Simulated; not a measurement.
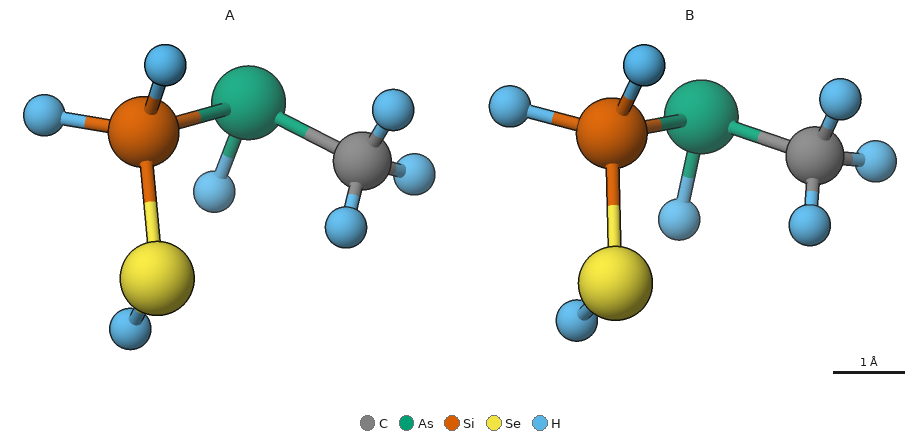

Two geometries of CH7AsSeSi, drawn at one scale. One is the start of a relaxation, the other its converged end. A ball-and-stick model, seen at a tilt.

These are results of RKS PBE0-D4/def2-SVP, not measurements. Settings: no spin polarisation; force threshold 0.015 eV/Å; at most 40 steps.

Which geometry has the lower energy?

Answer. Structure A is the relaxed one. The run was meant to prepare an end point of a later path (torsion) calculation, from a guessed geometry; whether the relaxed structure still is that end point isn't judged here. Over 10 accepted moves (11 points after the start) the energy falls by 34.4 kJ/mol. The largest force component goes from 2.1 to 0.013 eV/Å. The line search rejected the trial step at point 5 of the run, counted from 0. An H atom moves most after the best rigid fit: 0.45 Å. Largest moves by element: H 0.45 Å, As 0.24 Å, C 0.13 Å, Se 0.13 Å, Si 0.12 Å. Near-neighbour distances that change, for instance: H–Se 1.601 → 1.472 Å, As–Si 2.299 → 2.367 Å, C–H 1.142 → 1.099 Å, As–C 1.933 → 1.974 Å. Among the angles between lasting bonds that change: Se–Si–H 108.9° → 103.3°, C–As–Si 91.5° → 97.1°, Si–Se–H 87.8° → 93.2°.

Time and hardware: the PBE0-D4/def2-SVP relaxation behind this (11 atoms in its input) needed 71 s of wall time on 2 threads of Arm Neoverse V1, with a peak memory of 0.38 GiB. Command: `dft run input.yaml --threads 2 --pin off --max-ram 3072MiB --backend cpu --events-out ev --progress --plain --runs-dir out`. The host was shared, so the time is rough. The program was a development build.
